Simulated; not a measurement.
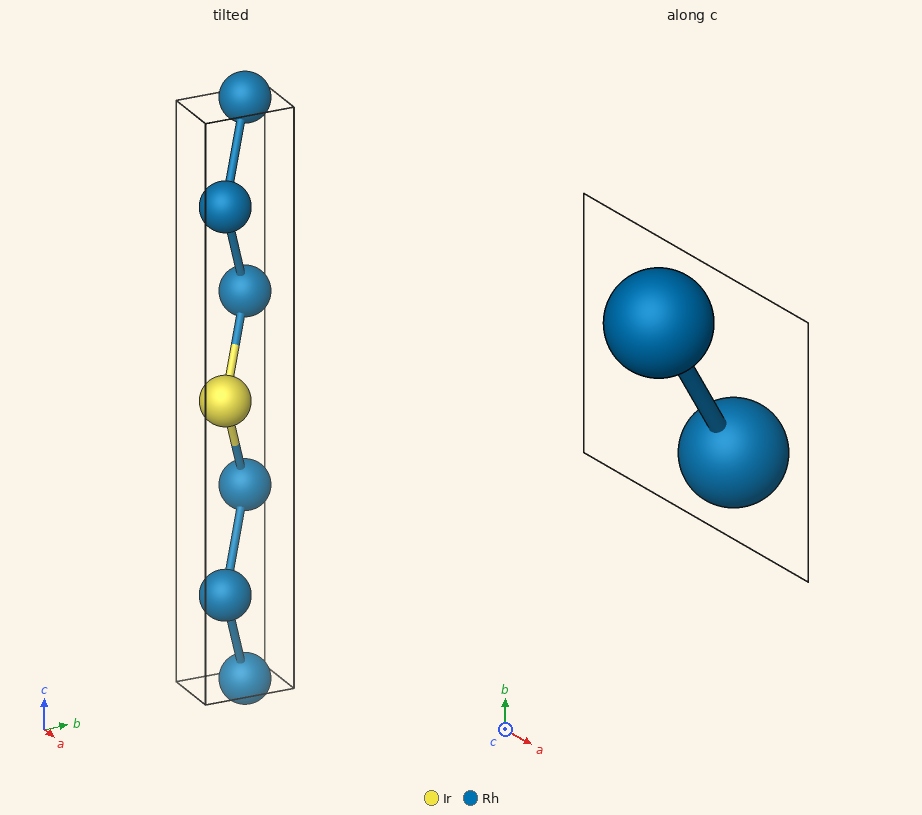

Ball-and-stick representation of a periodic structure, projected slightly off an axis and along the c axis. The outline marks the conventional unit cell. Cell: a = 2.73 Å, b = 2.73 Å, c = 13.19 Å, α = 90.00°, β = 90.00°, γ = 120.00°.

Origin of the cell: a structure type filled with these elements by a generator (whether the compound takes this form wasn't checked). Earlier steps of the study may have refined or changed the cell and positions. The program was used for an electronic-structure calculation on it.

> What structure is drawn here?

The structure is one of IrRh$_{5}$. The atoms follow space group P-6m2 (No. 187); the Bravais lattice is primitive hexagonal. With Z = 1, the cell contains 1 Ir, 5 Rh. Around each Ir lie six Ir and six Rh in an anticuboctahedral arrangement (about 2.7 Å to Ir, 2.7 Å to Rh). Rh takes three kinds of site: 2h with nine Rh and three Ir in an anticuboctahedral arrangement (about 2.7 Å to Rh, 2.7 Å to Ir); 1c with twelve Rh in an anticuboctahedral arrangement at about 2.7 Å; 2i with twelve Rh in an anticuboctahedral arrangement at about 2.7 Å. The bonds build a three-dimensional framework.

The numbers come from DFT PBE, scalar-relativistic, plane waves, PAW, using 420 eV cutoff, 18×18×4 k-points, Gaussian smearing of 0.1 eV, no spin polarisation.

> Is it conducting or gapped at this level?

A metal: bands cross the Fermi level.

> State the Bader charges by element.

Ir -0.07 e; Rh -0.01 to +0.04 e.

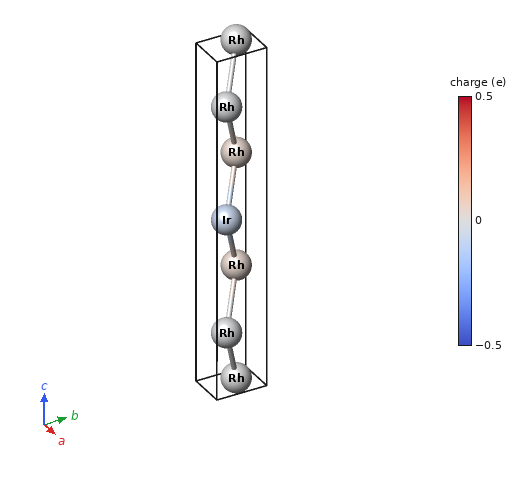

The atoms coloured by those charges. The run's cell of 6 atoms is drawn.

> Are forces and stress small enough to call this relaxed?

Yes. All forces vanish to within 0.01 eV/Å. The pressure is 0.0 GPa, close to zero.
